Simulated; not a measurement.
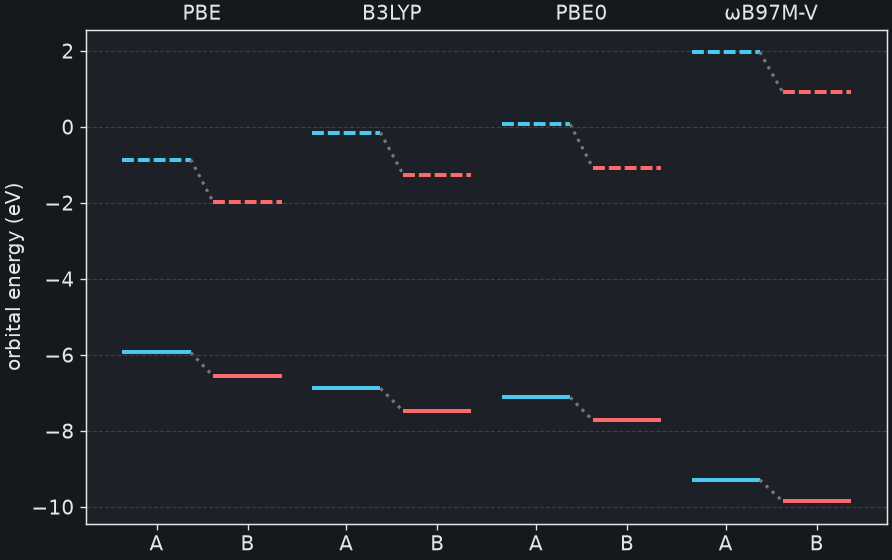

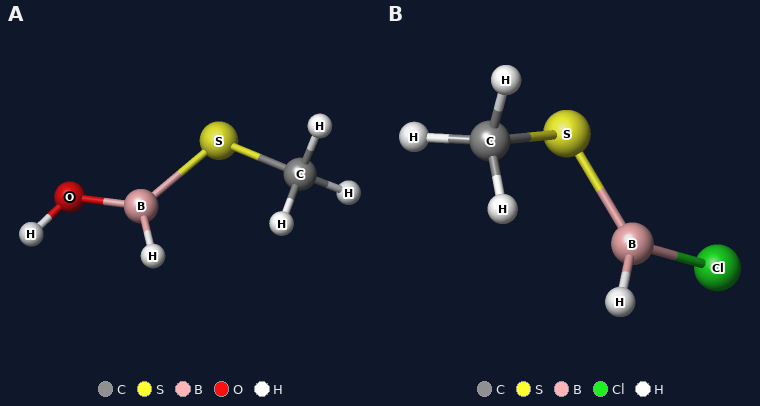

One change: A, CH₅BOS (SMILES CSBO), becomes B, CH₄BClS (SMILES CSBCl). OH on B is replaced by Cl. HOMO (solid) and LUMO (dashed) computed in def2-TZVPP at PBE0-D4/def2-TZVP geometries, both minima by their frequencies, gas phase. Empty levels above zero depend strongly on the basis.

> What does the change do to HOMO and LUMO?

PBE: the HOMO falls by 0.63 eV, the LUMO falls by 1.12 eV, and the separation goes from 5.07 to 4.58 eV. B3LYP: the HOMO falls by 0.60 eV, the LUMO falls by 1.11 eV, and the separation goes from 6.73 to 6.22 eV. PBE0: the HOMO falls by 0.60 eV, the LUMO falls by 1.15 eV, and the separation goes from 7.19 to 6.64 eV. ωB97M-V: the HOMO falls by 0.56 eV, the LUMO falls by 1.05 eV, and the separation goes from 11.26 to 10.77 eV.

> Do the functionals agree on the effect?

They agree on the direction for both levels; the HOMO shift lies between −0.63 and −0.56 eV and the LUMO shift between −1.15 and −1.05 eV, while the separations themselves differ by up to 6.2 eV between functionals.

Caveats: one conformer of each flexible molecule.
